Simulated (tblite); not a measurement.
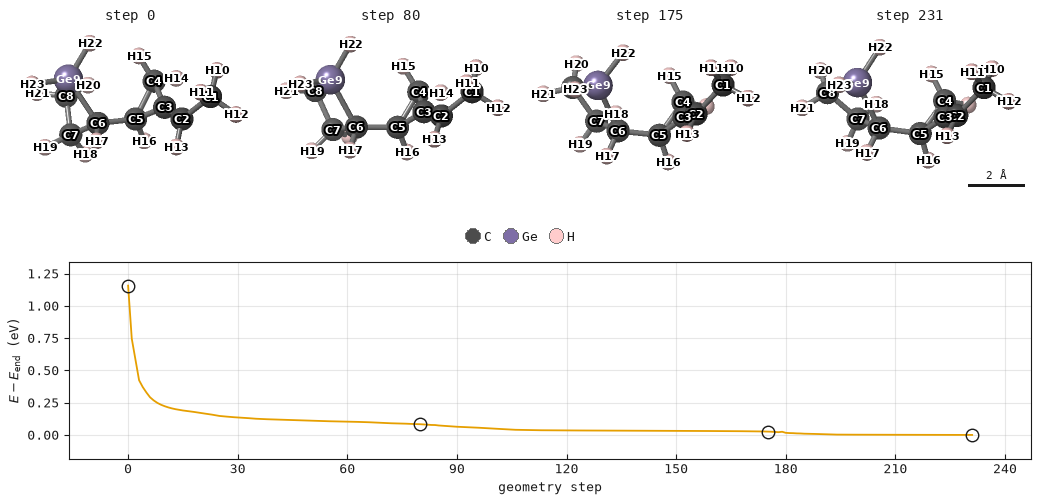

Frames of a relaxation of C$_{8}$H$_{14}$Ge, marked on the history of the run. The picture is a ball-and-stick view, seen at a tilt.

Computed with GFN2-xTB geometry optimisation, gas phase (tblite). 

**Describe the path.**

The atom that moves furthest after the best rigid fit is H18 (1.93 Å). By element the largest moves are H 1.93 Å, C 0.85 Å, Ge 0.44 Å. Near-neighbour distances that change, for instance: C6–Ge9 1.928 → 2.004 Å, C8–Ge9 1.933 → 1.994 Å, C3–C5 1.519 → 1.465 Å, C4–H14 1.131 → 1.082 Å. Bond angles that change, for instance: H22–Ge9–H23 116.2° → 106.3°, C2–C3–C4 157.3° → 148.5°, C6–C7–C8 93.5° → 101.6°. Among other motions, torsion angles change about C6–C7 by about 65°, C7–C8 by about 60°, C6–Ge9 by about 50°. After 231 geometry steps the energy has fallen by 1.157 eV. The run took 1.8 s on 1 thread of Arm Neoverse V2, with other jobs on the host. From step 0 to 80: H18 moves most (0.84 Å), energy −1.074 eV. From step 80 to 175: H11 moves most (0.86 Å), energy −0.057 eV. From step 175 to 231: H20 moves most (0.60 Å), energy −0.026 eV.

```csv
step,"E − E(0), eV"
0,0.0000
1,-0.4108
2,-0.5725
3,-0.7329
4,-0.7855
5,-0.8275
6,-0.8648
7,-0.8891
8,-0.9083
9,-0.9228
10,-0.9340
22,-0.9950
33,-1.0268
45,-1.0412
57,-1.0516
68,-1.0612
80,-1.0737
91,-1.0943
103,-1.1123
115,-1.1208
126,-1.1224
138,-1.1246
150,-1.1257
161,-1.1264
173,-1.1293
184,-1.1452
196,-1.1544
208,-1.1552
219,-1.1558
231,-1.1567
```
